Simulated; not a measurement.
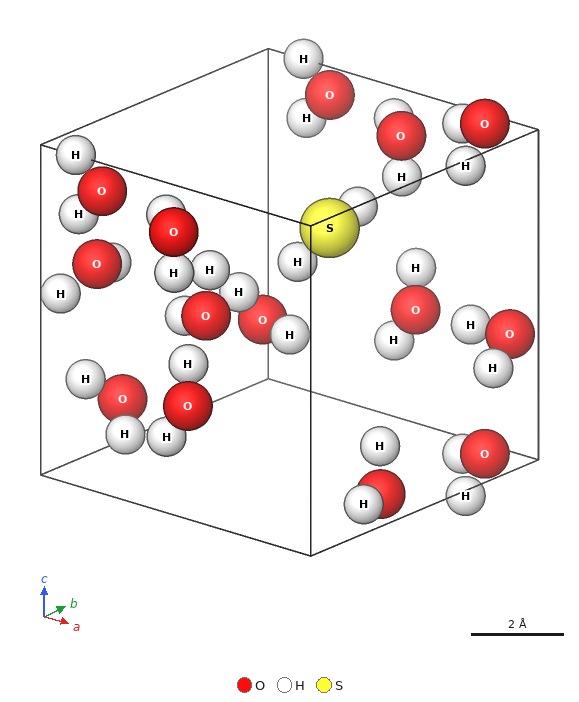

Fig. 1: The input geometry (spheres-only view of the cell of the calculation, seen at an oblique angle).

**Molecular dynamics, with input and output: H22SO10 (part 1 of 4)**

H22SO10 (disordered cell, 33 atoms in the cell), computed with DFT PBE-D3(BJ), scalar-relativistic, plane waves, PAW, no spin polarisation.

It belongs to a series of runs on one base structure; here: dynamics from the last frame of the run before.

## Output
```
Warning: md: disabling space-group detection — thermal motion breaks the input geometry's symmetry, so no spatial operation reduces the k-mesh or symmetrises the density; time reversal is kept, so that k and −k are solved as one point where they differ and the mesh holds both, and exact exchange and, on two spinor components, a DFT+U term hold to it where the run has them: on two components no moment then forms, and a state that bears one, which a typed moment (crystal.atoms[].spin; refused beside efield: under a hybrid functional) reaches, can lie lower, under hf by electronvolts; crystal.symmetry.detect: false (a key that needs symmetry detection or time reversal refuses this as the deck is read) with time_reversal: false beside it drops time reversal too
Engine: dft, x86_64-unknown-linux-gnu
Pseudopotentials: kind: paw
Pseudopotential: O, paw, valence charge 6, recommended cutoff 420 eV (normal), O.paw
Pseudopotential: H, paw, valence charge 1, recommended cutoff 420 eV (normal), H.paw
Pseudopotential: S, paw, valence charge 6, recommended cutoff 420 eV (normal), S.paw
Functional definition: PBE
  parameter kappa = 0.804
  parameter beta = 0.06672455060314922
  exchange = pbe_x(kappa = kappa, mu = beta*pi^2/3)
  correlation = pbe_c(beta = beta)
Crystal: 33 atoms, lattice volume = 468.000 Å³
Basis set: ecut = 420 eV (smoothed over ±6.2 %; plane waves to 450.7 eV, density to 1803.0 eV), 10131 PW (Γ), exchange–correlation on 108×108×108 points (8 copies of the dense FFT grid, shifted against one another)
Bands: 77, of which v1, the nominal top of the filled ones, is band 44 counted from 1 (43 counted from 0)
Symmetry: 1 space group operations
k-points: 1
Non-local potential: O, projectors of the file, l = 0: 2, l = 1: 2, l = 2: 1
Non-local potential: H, projectors of the file, l = 0: 2, l = 1: 1
Non-local potential: S, projectors of the file, l = 0: 2, l = 1: 2, l = 2: 2
PAW form: soft (Blöchl's): semilocal exchange-correlation on the pseudo side does not see the compensation charge
PAW one-centre angular grid: O, 110 points (default); XC on 64 Gauss nodes
PAW one-centre angular grid: H, 110 points (default); XC on 64 Gauss nodes
PAW one-centre angular grid: S, 110 points (default); XC on 64 Gauss nodes
Initial density: superposition of atomic densities (neutral atoms: chi_scale 0, normalization atom), corrected by the library's trained network
Initial wavefunctions: pseudopotential atomic-orbital guess
Functional: x = pbe(κ = 0.804, μ = 0.2195149727645171), c = pbe(β = 0.06672455060314922)
SCF iter   1: F=—  HF=-6927.210410 eV  |F-HF|=—  |Δ(HF+E_count)|=         —  Δρ=2.97e-3  dr2=4.42e-2  ethr=1.77e-3  ⟨swp⟩=6.0  Hψ=370  notcnv=0  defer=15
preconditioner: auto → Resta (q_TF=auto, 2.065 Å⁻¹)  ε∞=2.0  [insulator: Δε(μ)=3.458 eV  Ē_g=16.120 eV  σ=0.020 eV  W_gap=1.00  n_scr=80 (ndim 8)  ℏωp=16.1 eV  f_vac=0.389  D(μ)=0.00/eV (n_scr^D=0)  ε∞_Penn≈2.0  vacuum switching on, ρ_ref=1.9e-2 e/Å³]
SCF iter   2: F=—  HF=-6927.192929 eV  |F-HF|=—  |Δ(HF+E_count)|=   1.75e-2  Δρ=1.45e-3  dr2=7.98e-3  ethr=5.02e-5  ⟨swp⟩=3.0  Hψ=119  notcnv=0  defer=28
SCF iter   3: F=—  HF=-6927.189339 eV  |F-HF|=—  |Δ(HF+E_count)|=   3.59e-3  Δρ=6.92e-4  dr2=1.98e-3  ethr=9.07e-6  ⟨swp⟩=2.0  Hψ=89  notcnv=0  defer=28
SCF iter   4: F=—  HF=-6927.188802 eV  |F-HF|=—  |Δ(HF+E_count)|=   5.38e-4  Δρ=1.72e-4  dr2=9.61e-5  ethr=2.25e-6  ⟨swp⟩=2.0  Hψ=90  notcnv=0  defer=28
SCF iter   5: F=—  HF=-6927.188989 eV  |F-HF|=—  |Δ(HF+E_count)|=   1.87e-4  Δρ=5.65e-5  dr2=9.88e-6  ethr=1.09e-7  ⟨swp⟩=2.0  Hψ=90  notcnv=0  defer=28
SCF iter   6: F=—  HF=-6927.189437 eV  |F-HF|=—  |Δ(HF+E_count)|=   4.49e-4  Δρ=2.66e-5  dr2=2.19e-6  ethr=1.12e-8  ⟨swp⟩=2.0  Hψ=92  notcnv=0  defer=28
SCF iter   7: F=—  HF=-6927.189437 eV  |F-HF|=—  |Δ(HF+E_count)|=   1.60e-7  Δρ=4.53e-6  dr2=4.82e-8  ethr=2.49e-9  ⟨swp⟩=2.0  Hψ=87  notcnv=0  defer=28
SCF iter   8: F=-6927.189437 eV  HF=-6927.189437 eV  |F-HF|=5.47e-9  |Δ(HF+E_count)|=   3.42e-8  Δρ=1.85e-6  dr2=1.10e-8  ethr=3.75e-11  ⟨swp⟩=5.0  Hψ=223  notcnv=0
SCF 1 converged in 8 iterations: F = -6927.189437 eV  dr2 = 1.10e-8
  greatest PAW one-centre occupation: 0.871 electrons in one spin orbital (limit 2), on the O atom at site 18 (counted from 0), in its partial waves of l = 0
md step     0: t =     0.00 fs  T =   969.7 K  F+E_penalty+E_count = -6927.18943735 eV  E_kin = 4.136320 eV  conserved = -6894.37268978 eV  P_inst = 1.0382 GPa  V = 468.0000 Å³  selection 1  (8 SCF iters)
Crystal: 33 atoms, lattice volume = 467.989 Å³
Initial density: handed on by an earlier stage of this run
Initial wavefunctions: those handed on with the density
iter 1 solved again at ethr=4.37e-5 eV; its pass at ethr=3.10e-3 eV (dr2=3.85e-2 eV) is discarded
SCF iter   1: F=—  HF=-6927.217514 eV  |F-HF|=—  |Δ(HF+E_count)|=         —  Δρ=4.26e-3  dr2=3.91e-2  ethr=4.37e-5  ⟨swp⟩=8.0  Hψ=417  notcnv=0
preconditioner: auto → Resta (q_TF=auto, 2.065 Å⁻¹)  ε∞=2.0  [insulator: Δε(μ)=3.519 eV  Ē_g=16.098 eV  σ=0.020 eV  W_gap=1.00  n_scr=80 (ndim 8)  ℏωp=16.1 eV  f_vac=0.393  D(μ)=0.00/eV (n_scr^D=0)  ε∞_Penn≈2.0]
SCF iter   2: F=—  HF=-6927.212709 eV  |F-HF|=—  |Δ(HF+E_count)|=   4.81e-3  Δρ=1.96e-3  dr2=6.49e-3  ethr=4.37e-5  ⟨swp⟩=5.0  Hψ=155  notcnv=0
SCF iter   3: F=—  HF=-6927.212790 eV  |F-HF|=—  |Δ(HF+E_count)|=   8.06e-5  Δρ=8.98e-4  dr2=1.46e-3  ethr=7.38e-6  ⟨swp⟩=2.0  Hψ=141  notcnv=0
SCF iter   4: F=—  HF=-6927.213021 eV  |F-HF|=—  |Δ(HF+E_count)|=   2.31e-4  Δρ=9.28e-5  dr2=4.43e-5  ethr=1.66e-6  ⟨swp⟩=2.0  Hψ=115  notcnv=0
SCF iter   5: F=—  HF=-6927.213209 eV  |F-HF|=—  |Δ(HF+E_count)|=   1.88e-4  Δρ=4.90e-5  dr2=1.00e-5  ethr=5.03e-8  ⟨swp⟩=2.0  Hψ=132  notcnv=0
SCF iter   6: F=—  HF=-6927.213627 eV  |F-HF|=—  |Δ(HF+E_count)|=   4.18e-4  Δρ=2.28e-5  dr2=1.89e-6  ethr=1.14e-8  ⟨swp⟩=2.0  Hψ=92  notcnv=0
SCF iter   7: F=—  HF=-6927.213627 eV  |F-HF|=—  |Δ(HF+E_count)|=   2.20e-7  Δρ=4.01e-6  dr2=7.58e-8  ethr=2.15e-9  ⟨swp⟩=2.0  Hψ=94  notcnv=0
SCF iter   8: F=-6927.213627 eV  HF=-6927.213627 eV  |F-HF|=1.08e-8  |Δ(HF+E_count)|=   1.25e-8  Δρ=1.89e-6  dr2=1.48e-8  ethr=3.75e-11  ⟨swp⟩=5.0  Hψ=222  notcnv=0
SCF 2 converged in 8 iterations: F = -6927.213627 eV  dr2 = 1.48e-8
  greatest PAW one-centre occupation: 0.872 electrons in one spin orbital (limit 2), on the O atom at site 18 (counted from 0), in its partial waves of l = 0
md step     1: t =     0.50 fs  T =   986.7 K  F+E_penalty+E_count = -6927.21362689 eV  E_kin = 4.208861 eV  conserved = -6894.37351656 eV  P_inst = 1.0051 GPa  V = 467.9889 Å³  selection 1  (8 SCF iters)
[... from here on the SCF iterations and repeated set-up lines of each step are left out, up to the last step ...]
md step     2: t =     1.00 fs  T =   995.2 K  F+E_penalty+E_count = -6927.28336515 eV  E_kin = 4.244928 eV  conserved = -6894.37551029 eV  P_inst = 1.0220 GPa  V = 467.9376 Å³  selection 1  (8 SCF iters)
md step     3: t =     1.50 fs  T =  1009.2 K  F+E_penalty+E_count = -6927.36367777 eV  E_kin = 4.304618 eV  conserved = -6894.37921823 eV  P_inst = 1.1357 GPa  V = 467.8391 Å³  selection 1  (8 SCF iters)
md step     4: t =     2.00 fs  T =  1054.3 K  F+E_penalty+E_count = -6927.41375517 eV  E_kin = 4.497296 eV  conserved = -6894.38179261 eV  P_inst = 1.3777 GPa  V = 467.7184 Å³  selection 1  (8 SCF iters)
md step     5: t =     2.50 fs  T =  1036.8 K  F+E_penalty+E_count = -6927.40417171 eV  E_kin = 4.422493 eV  conserved = -6894.38112358 eV  P_inst = 1.6185 GPa  V = 467.5738 Å³  selection 1  (6 SCF iters)
md step     6: t =     3.00 fs  T =  1026.8 K  F+E_penalty+E_count = -6927.35383597 eV  E_kin = 4.379754 eV  conserved = -6894.37732988 eV  P_inst = 1.8813 GPa  V = 467.3727 Å³  selection 1  (6 SCF iters)
md step     7: t =     3.50 fs  T =  1004.2 K  F+E_penalty+E_count = -6927.31541322 eV  E_kin = 4.283498 eV  conserved = -6894.37596522 eV  P_inst = 2.0807 GPa  V = 467.1279 Å³  selection 1  (6 SCF iters)
md step     8: t =     4.00 fs  T =   994.1 K  F+E_penalty+E_count = -6927.31537140 eV  E_kin = 4.240548 eV  conserved = -6894.37737597 eV  P_inst = 2.1957 GPa  V = 466.8602 Å³  selection 1  (6 SCF iters)
md step     9: t =     4.50 fs  T =   986.7 K  F+E_penalty+E_count = -6927.33862102 eV  E_kin = 4.208767 eV  conserved = -6894.37975631 eV  P_inst = 2.2090 GPa  V = 466.5781 Å³  selection 1  (6 SCF iters)
md step    10: t =     5.00 fs  T =   981.8 K  F+E_penalty+E_count = -6927.35762516 eV  E_kin = 4.188086 eV  conserved = -6894.37904062 eV  P_inst = 2.1438 GPa  V = 466.2799 Å³  selection 1  (8 SCF iters)
md step    11: t =     5.50 fs  T =  1004.3 K  F+E_penalty+E_count = -6927.37774549 eV  E_kin = 4.284119 eV  conserved = -6894.37841239 eV  P_inst = 2.0427 GPa  V = 465.9525 Å³  selection 1  (6 SCF iters)
md step    12: t =     6.00 fs  T =   990.1 K  F+E_penalty+E_count = -6927.39897509 eV  E_kin = 4.223458 eV  conserved = -6894.37705380 eV  P_inst = 1.8363 GPa  V = 465.5955 Å³  selection 1  (6 SCF iters)
md step    13: t =     6.50 fs  T =   995.2 K  F+E_penalty+E_count = -6927.43041488 eV  E_kin = 4.244981 eV  conserved = -6894.37676500 eV  P_inst = 1.5854 GPa  V = 465.2004 Å³  selection 1  (6 SCF iters)
md step    14: t =     7.00 fs  T =   996.4 K  F+E_penalty+E_count = -6927.47445594 eV  E_kin = 4.250393 eV  conserved = -6894.37787207 eV  P_inst = 1.2833 GPa  V = 464.7739 Å³  selection 1  (6 SCF iters)
md step    15: t =     7.50 fs  T =  1018.4 K  F+E_penalty+E_count = -6927.51490524 eV  E_kin = 4.343912 eV  conserved = -6894.37944159 eV  P_inst = 0.9967 GPa  V = 464.3292 Å³  selection 1  (6 SCF iters)
md step    16: t =     8.00 fs  T =  1009.8 K  F+E_penalty+E_count = -6927.52068601 eV  E_kin = 4.307311 eV  conserved = -6894.37981655 eV  P_inst = 0.7264 GPa  V = 463.8544 Å³  selection 1  (6 SCF iters)
md step    17: t =     8.50 fs  T =   978.9 K  F+E_penalty+E_count = -6927.48244454 eV  E_kin = 4.175645 eV  conserved = -6894.37856373 eV  P_inst = 0.5344 GPa  V = 463.3359 Å³  selection 1  (6 SCF iters)
md step    18: t =     9.00 fs  T =   967.4 K  F+E_penalty+E_count = -6927.42361743 eV  E_kin = 4.126549 eV  conserved = -6894.37584718 eV  P_inst = 0.4761 GPa  V = 462.7828 Å³  selection 1  (6 SCF iters)
md step    19: t =     9.50 fs  T =   958.2 K  F+E_penalty+E_count = -6927.36829451 eV  E_kin = 4.087234 eV  conserved = -6894.37455994 eV  P_inst = 0.4906 GPa  V = 462.2159 Å³  selection 1  (6 SCF iters)
md step    20: t =    10.00 fs  T =   962.1 K  F+E_penalty+E_count = -6927.34060252 eV  E_kin = 4.104110 eV  conserved = -6894.37628102 eV  P_inst = 0.5905 GPa  V = 461.6335 Å³  selection 1  (8 SCF iters)
md step    21: t =    10.50 fs  T =   970.2 K  F+E_penalty+E_count = -6927.33627994 eV  E_kin = 4.138449 eV  conserved = -6894.37899302 eV  P_inst = 0.7786 GPa  V = 461.0229 Å³  selection 1  (6 SCF iters)
md step    22: t =    11.00 fs  T =   969.3 K  F+E_penalty+E_count = -6927.31320141 eV  E_kin = 4.134651 eV  conserved = -6894.38044615 eV  P_inst = 1.0260 GPa  V = 460.3889 Å³  selection 1  (6 SCF iters)
md step    23: t =    11.50 fs  T =   968.2 K  F+E_penalty+E_count = -6927.25097721 eV  E_kin = 4.129923 eV  conserved = -6894.37968991 eV  P_inst = 1.3408 GPa  V = 459.7354 Å³  selection 1  (6 SCF iters)
md step    24: t =    12.00 fs  T =   943.6 K  F+E_penalty+E_count = -6927.17634153 eV  E_kin = 4.024945 eV  conserved = -6894.37700088 eV  P_inst = 1.6700 GPa  V = 459.0591 Å³  selection 1  (6 SCF iters)
md step    25: t =    12.50 fs  T =   936.8 K  F+E_penalty+E_count = -6927.13288211 eV  E_kin = 3.995824 eV  conserved = -6894.37479682 eV  P_inst = 1.9689 GPa  V = 458.3586 Å³  selection 1  (6 SCF iters)
md step    26: t =    13.00 fs  T =   931.8 K  F+E_penalty+E_count = -6927.15654929 eV  E_kin = 3.974621 eV  conserved = -6894.37489400 eV  P_inst = 2.1636 GPa  V = 457.6360 Å³  selection 1  (6 SCF iters)
md step    27: t =    13.50 fs  T =   949.9 K  F+E_penalty+E_count = -6927.24848264 eV  E_kin = 4.051929 eV  conserved = -6894.37564191 eV  P_inst = 2.2592 GPa  V = 456.8863 Å³  selection 1  (6 SCF iters)
md step    28: t =    14.00 fs  T =   984.5 K  F+E_penalty+E_count = -6927.38318817 eV  E_kin = 4.199359 eV  conserved = -6894.37960052 eV  P_inst = 2.2404 GPa  V = 456.1129 Å³  selection 1  (6 SCF iters)
md step    29: t =    14.50 fs  T =  1008.3 K  F+E_penalty+E_count = -6927.49845238 eV  E_kin = 4.300843 eV  conserved = -6894.38345832 eV  P_inst = 2.1407 GPa  V = 455.3169 Å³  selection 1  (6 SCF iters)
md step    30: t =    15.00 fs  T =  1017.3 K  F+E_penalty+E_count = -6927.53531842 eV  E_kin = 4.339186 eV  conserved = -6894.38412827 eV  P_inst = 2.0352 GPa  V = 454.5000 Å³  selection 1  (8 SCF iters)
md step    31: t =    15.50 fs  T =  1009.7 K  F+E_penalty+E_count = -6927.48358991 eV  E_kin = 4.307103 eV  conserved = -6894.38115071 eV  P_inst = 1.9555 GPa  V = 453.6418 Å³  selection 1  (6 SCF iters)
md step    32: t =    16.00 fs  T =   988.5 K  F+E_penalty+E_count = -6927.37551455 eV  E_kin = 4.216454 eV  conserved = -6894.37649755 eV  P_inst = 1.8903 GPa  V = 452.7318 Å³  selection 1  (6 SCF iters)
md step    33: t =    16.50 fs  T =   966.4 K  F+E_penalty+E_count = -6927.26494007 eV  E_kin = 4.122276 eV  conserved = -6894.37680621 eV  P_inst = 1.8091 GPa  V = 451.8057 Å³  selection 1  (6 SCF iters)
md step    34: t =    17.00 fs  T =   930.4 K  F+E_penalty+E_count = -6927.15131286 eV  E_kin = 3.968562 eV  conserved = -6894.37983688 eV  P_inst = 1.6822 GPa  V = 450.8628 Å³  selection 1  (6 SCF iters)
md step    35: t =    17.50 fs  T =   900.6 K  F+E_penalty+E_count = -6926.99701961 eV  E_kin = 3.841465 eV  conserved = -6894.38021488 eV  P_inst = 1.5495 GPa  V = 449.8915 Å³  selection 1  (6 SCF iters)
md step    36: t =    18.00 fs  T =   863.8 K  F+E_penalty+E_count = -6926.80463373 eV  E_kin = 3.684641 eV  conserved = -6894.37442553 eV  P_inst = 1.4225 GPa  V = 448.8947 Å³  selection 1  (6 SCF iters)
md step    37: t =    18.50 fs  T =   842.0 K  F+E_penalty+E_count = -6926.64762548 eV  E_kin = 3.591639 eV  conserved = -6894.36856321 eV  P_inst = 1.3000 GPa  V = 447.8711 Å³  selection 1  (6 SCF iters)
md step    38: t =    19.00 fs  T =   819.4 K  F+E_penalty+E_count = -6926.60893832 eV  E_kin = 3.495302 eV  conserved = -6894.36849998 eV  P_inst = 1.1284 GPa  V = 446.8198 Å³  selection 1  (6 SCF iters)
md step    39: t =    19.50 fs  T =   829.2 K  F+E_penalty+E_count = -6926.69712460 eV  E_kin = 3.537008 eV  conserved = -6894.37417081 eV  P_inst = 0.9897 GPa  V = 445.7347 Å³  selection 1  (6 SCF iters)
md step    40: t =    20.00 fs  T =   862.9 K  F+E_penalty+E_count = -6926.83981973 eV  E_kin = 3.680942 eV  conserved = -6894.38222972 eV  P_inst = 0.9657 GPa  V = 444.6033 Å³  selection 1  (8 SCF iters)
md step    41: t =    20.50 fs  T =   884.5 K  F+E_penalty+E_count = -6926.92042391 eV  E_kin = 3.773092 eV  conserved = -6894.38578854 eV  P_inst = 1.0945 GPa  V = 443.4275 Å³  selection 1  (6 SCF iters)
md step    42: t =    21.00 fs  T =   851.6 K  F+E_penalty+E_count = -6926.87772689 eV  E_kin = 3.632361 eV  conserved = -6894.38335203 eV  P_inst = 1.3720 GPa  V = 442.2221 Å³  selection 1  (6 SCF iters)
md step    43: t =    21.50 fs  T =   837.0 K  F+E_penalty+E_count = -6926.75101921 eV  E_kin = 3.570411 eV  conserved = -6894.37746569 eV  P_inst = 1.8278 GPa  V = 440.9809 Å³  selection 1  (6 SCF iters)
md step    44: t =    22.00 fs  T =   835.2 K  F+E_penalty+E_count = -6926.61216816 eV  E_kin = 3.562637 eV  conserved = -6894.37279836 eV  P_inst = 2.3488 GPa  V = 439.7023 Å³  selection 1  (6 SCF iters)
md step    45: t =    22.50 fs  T =   808.1 K  F+E_penalty+E_count = -6926.53684107 eV  E_kin = 3.446979 eV  conserved = -6894.37132095 eV  P_inst = 2.7998 GPa  V = 438.4153 Å³  selection 1  (6 SCF iters)
md step    46: t =    23.00 fs  T =   807.5 K  F+E_penalty+E_count = -6926.55519310 eV  E_kin = 3.444517 eV  conserved = -6894.37420933 eV  P_inst = 3.1815 GPa  V = 437.1297 Å³  selection 1  (6 SCF iters)
md step    47: t =    23.50 fs  T =   822.5 K  F+E_penalty+E_count = -6926.61452706 eV  E_kin = 3.508530 eV  conserved = -6894.37874195 eV  P_inst = 3.4668 GPa  V = 435.8218 Å³  selection 1  (6 SCF iters)
md step    48: t =    24.00 fs  T =   838.4 K  F+E_penalty+E_count = -6926.64138649 eV  E_kin = 3.576352 eV  conserved = -6894.37976245 eV  P_inst = 3.6498 GPa  V = 434.4858 Å³  selection 1  (6 SCF iters)
md step    49: t =    24.50 fs  T =   829.0 K  F+E_penalty+E_count = -6926.60672627 eV  E_kin = 3.535980 eV  conserved = -6894.37796735 eV  P_inst = 3.7215 GPa  V = 433.1290 Å³  selection 1  (6 SCF iters)
```

Run time: a run of the PBE-D3(BJ) dynamics calculation behind this (33 atoms in its input) took 9.9 min (wall time) on one thread of Arm Neoverse V1. Launch command: `dft run input.yaml --threads 1 --pin off --max-ram 3072MiB --backend cpu --events-out ev --progress --plain --runs-dir out`. The host was shared with other jobs. The program was a development build.
